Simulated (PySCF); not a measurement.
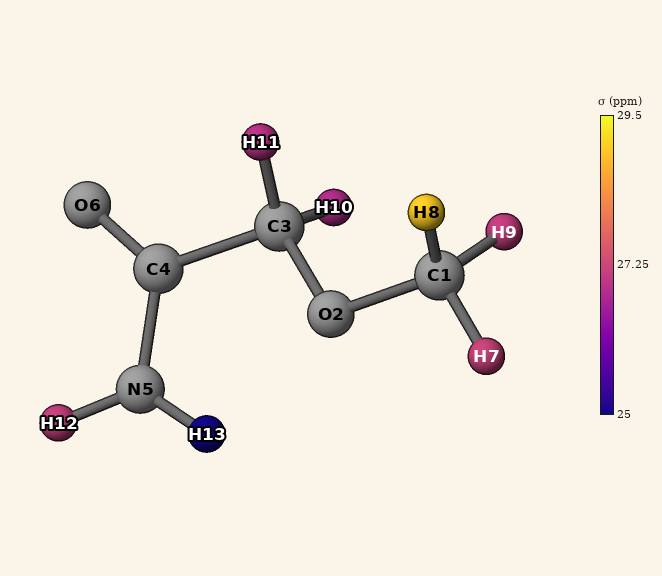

Atoms are coloured by their isotropic NMR shieldings (H only, the others grey). Geometry: a frame of a GFN2-xTB molecular-dynamics simulation, not a minimum. Level of theory: GIAO PBE0/pcSseg-1 NMR shielding, non-relativistic, gas phase (PySCF 2.14.0).

List the isotropic NMR shieldings of the H atoms.

```csv
atom,σ (ppm)
H7,27.21
H8,29.02
H9,27.11
H10,26.86
H11,26.96
H12,27.15
H13,25.04
```

Time and hardware: the PBE0/pcSseg-1 NMR shielding run behind this (13 atoms in its input) took 17 s on one thread (processor not recorded).
